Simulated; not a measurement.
## Two runs on SiH₂

System: SiH₂, SMILES [SiH2].
Method of run A: RKS wB97M-V/def2-SVP.

The geometry comes from this level: PBE0-D4/def2-TZVP. Text and figures count atoms from 1; the logs count them from 0 in places.

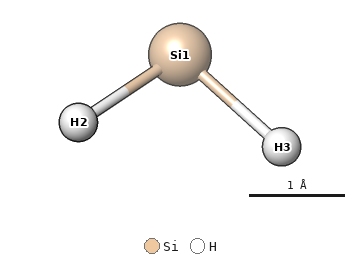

Fig. 1: The structure (ball-and-stick view, seen at an oblique angle; atoms are numbered from 1 in the order of the input).

### Input, run A
```yaml
crystal:
  periodic: [false, false, false]
  atoms:
    - {symbol: Si, position_ang: [-0.491202, 0.468571, -0.213612]}
    - {symbol: H, position_ang: [0.840317, 0.578644, 0.522462]}
    - {symbol: H, position_ang: [-0.349116, -1.047214, -0.308851]}
basis:
  gaussian: {orbitals: def2-SVP}
hamiltonian: {xc: {name: wB97M-V}}
output: {orbitals: {seedname: orbitals}}
```

Hardware: 2 CPU threads, shared host.

### Output (run A)
```
Functional definition: wB97M-V
  parameter omega = 0.3/bohr
  parameter cx = 0.15
  parameter cx01 = 1.007
  parameter cx10 = 0.259
  parameter css00 = 0.443
  parameter css04 = -1.437
  parameter css10 = -4.535
  parameter css20 = -3.390
  parameter css43 = 4.278
  parameter cos00 = 1.000
  parameter cos10 = 1.358
  parameter cos20 = 2.924
  parameter cos21 = -8.812
  parameter cos60 = -1.390
  parameter cos61 = 9.142
  parameter b = 6.0
  parameter c = 0.01
  gx(w, u) = 1 - cx + cx01*u + cx10*w
  gss(w, u) = css00 + css04*u^4 + css10*w + css20*w^2 + css43*w^4*u^3
  gos(w, u) = cos00 + cos10*w + (cos20 + cos21*u)*w^2 + (cos60 + cos61*u)*w^6
  exchange = spin_sum(e_x_unif_sr(omega)*gx(b97_w, b97_u_x)) + cx*exact_x_sr(omega) + exact_x_lr(omega)
  correlation = spin_sum(e_c_pw_mod_same_spin*gss(b97_w, b97_u_same))
      + integral(e_c_pw_mod_opposite_spin*gos(b97_w_opposite, b97_u_opposite)) + vv10(b, c)
272 factors; integrals over basis functions are off by at most 7.1e-4 eV
112 factors; integrals over basis functions are off by at most 1.1e-5 eV
mean field evaluation 1: about -7904.3713 eV, gradient 5.9e0 eV
mean field evaluation 2: about -7904.5129 eV, gradient 1.3e0 eV
mean field evaluation 4: about -7904.5216 eV, gradient 6.6e-2 eV
mean field evaluation 8: about -7904.5234 eV, gradient 1.7e-3 eV
mean field -7904.52335028 eV, -290.4858752445 hartree, gradient 4.5e-5 eV, S^2 0.000000; 0 other end points of the search recorded, 0 dependent functions left out
reference -7904.52337896 eV, -290.4858762984 hartree; 8, 8 occupied and 20, 20 virtual orbitals, 272 factors
Total energy: -7904.52337896 eV, -290.4858762984 hartree
```

For run B the input was changed thus:
```diff
-  gaussian: {orbitals: def2-SVP}
+  gaussian: {orbitals: "def2-QZVPP.json"}
```

How does run B compare with run A?

The total energy of run B is 70.3 kcal/mol lower, which measures the change of settings and not a stability. The HOMO goes from −8.86 to −8.98 eV. The LUMO goes from −0.93 to −1.14 eV. The basis functions go from 28 to 130.

### Output (run B)
```
Functional definition: wB97M-V
  parameter omega = 0.3/bohr
  parameter cx = 0.15
  parameter cx01 = 1.007
  parameter cx10 = 0.259
  parameter css00 = 0.443
  parameter css04 = -1.437
  parameter css10 = -4.535
  parameter css20 = -3.390
  parameter css43 = 4.278
  parameter cos00 = 1.000
  parameter cos10 = 1.358
  parameter cos20 = 2.924
  parameter cos21 = -8.812
  parameter cos60 = -1.390
  parameter cos61 = 9.142
  parameter b = 6.0
  parameter c = 0.01
  gx(w, u) = 1 - cx + cx01*u + cx10*w
  gss(w, u) = css00 + css04*u^4 + css10*w + css20*w^2 + css43*w^4*u^3
  gos(w, u) = cos00 + cos10*w + (cos20 + cos21*u)*w^2 + (cos60 + cos61*u)*w^6
  exchange = spin_sum(e_x_unif_sr(omega)*gx(b97_w, b97_u_x)) + cx*exact_x_sr(omega) + exact_x_lr(omega)
  correlation = spin_sum(e_c_pw_mod_same_spin*gss(b97_w, b97_u_same))
      + integral(e_c_pw_mod_opposite_spin*gos(b97_w_opposite, b97_u_opposite)) + vv10(b, c)
485 factors; their error is unknown
118 factors; integrals over basis functions are off by at most 3.9e-5 eV
mean field evaluation 1: about -7907.3214 eV, gradient 8.1e0 eV
mean field evaluation 2: about -7907.5505 eV, gradient 1.8e0 eV
mean field evaluation 4: about -7907.5660 eV, gradient 1.7e-1 eV
mean field evaluation 8: about -7907.5710 eV, gradient 1.2e-2 eV
mean field -7907.57101788 eV, -290.5978749628 hartree, gradient 7.1e-5 eV, S^2 0.000000; 0 other end points of the search recorded, 0 dependent functions left out
reference -7907.57106153 eV, -290.5978765672 hartree; 8, 8 occupied and 122, 122 virtual orbitals, 485 factors
Total energy: -7907.57106153 eV, -290.5978765672 hartree
```

### The two runs side by side

| quantity | run A | run B |
| --- | --- | --- |
| outcome | converged | converged |
| total energy (hartree) | −290.485876 | −290.597877 |
| HOMO (eV) | −8.86 | −8.98 |
| LUMO (eV) | −0.93 | −1.14 |
| basis functions | 28 | 130 |

Wall times with 3 atoms in the input: wB97M-V/def2-SVP single point, 0.4 s; wB97M-V/def2-QZVPP single point, 1.1 s. They ran on 2 threads (processor not recorded). Each time covers all that its run computed. The program was a development build.
